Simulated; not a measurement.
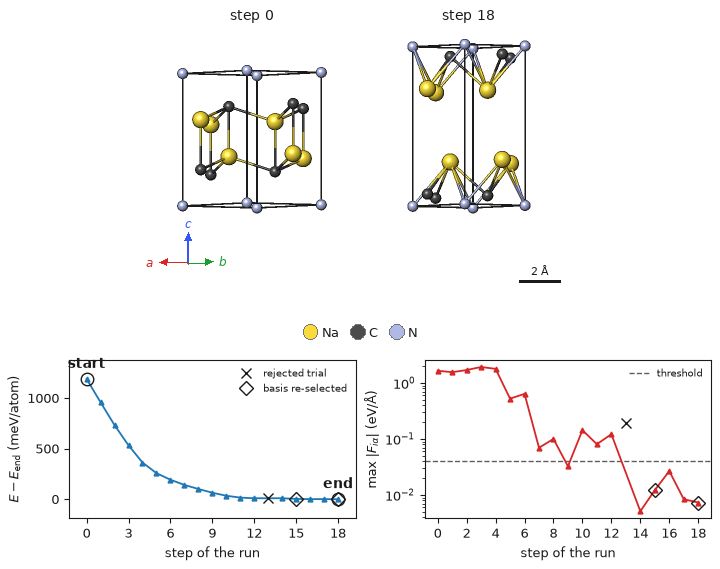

First and last geometry of a relaxation of a crystal of Na2C2N (a generated structure, set up in P-3m1) (coarse preliminary run), with the history of the run. Style: ball-and-stick. Shown: the cell of the calculation, from a free direction.

The calculation used DFT PBE, scalar-relativistic, plane waves, PAW.

Input
```yaml
crystal:
  lattice:
    - [3.99546484, 0.0, 0.0]
    - [-1.99773242, 3.46017405, 0.0]
    - [0.0, 0.0, 6.57315633]
  atoms:
    - { symbol: Na, position: [0.33333333, 0.66666667, 0.63080001] }
    - { symbol: Na, position: [0.66666667, 0.33333333, 0.36919999] }
    - { symbol: C, position: [0.66666667, 0.33333333, 0.7471] }
    - { symbol: C, position: [0.33333333, 0.66666667, 0.2529] }
    - { symbol: "N", position: [0.0, 0.0, 0.0] }
basis:
  ecutwfc: 420
kpoints:
  mp_grid: { grid: [6, 6, 4] }
hamiltonian:
  xc: pbe
scf:
  occupations: { method: gaussian, width: 0.1 }
  lower_state_search: "off"
output:
  forces: true
  stress: true
  eigenvalues: true
relax:
  adjacent_minimum: "off"
  f_tol: 0.04
  max_steps: 70
  cell: { stress_tol: 0.4 }
```

Command:
```bash
dft run input.yaml --threads 1 --pin off --max-ram 2048MiB --backend cpu --events-out ev --progress --plain --runs-dir out
```

> What do the curves and the structures tell?

It converged. The largest moves relative to the cell, 1.50 Å, are those of C3 and C4. C4 goes along −c. Largest moves by element: C 1.50 Å, Na 0.74 Å. N stays in place. The volume changes by −21.0 %, with a = b 3.995 → 3.236 Å (−19.0 %), c 6.573 → 7.919 Å (+20.5 %). Among the contacts that change: Na1–C4 2.484 → 5.234 Å, C3–C4 4.047 → 2.117 Å, Na1–C4 (another image) 4.089 → 2.685 Å, Na1–Na2 2.877 → 4.008 Å. New near contacts form: Na1–C4 (another periodic image) (4.09 → 2.68 Å), Na2–C3 (another periodic image) (4.09 → 2.68 Å). Near contacts open: Na1–C4 (2.48 → 5.23 Å), Na2–C3 (2.48 → 5.23 Å). Bond angles that change, for instance: Na1–C3–Na1 110.6° → 80.0°, C3–Na1–C3 110.6° → 80.0°. The space group stays P-3m1 (No. 164). Over 15 accepted moves (18 points after the start) the energy falls by 1189 meV per atom. The largest force component goes from 1.7 to 0.0073 eV/Å. The pressure goes from −5.98 to 0.09 GPa. The line search rejected the trial step at point 13 of the run, counted from 0. The SCF was repeated twice at an unchanged geometry on a basis and grid sized afresh for the cell, which shifted the energy by 6.9 meV per atom at most. Cost: 56 s on 1 thread of Arm Neoverse V1, with other jobs on the host, peak memory 0.35 GiB.
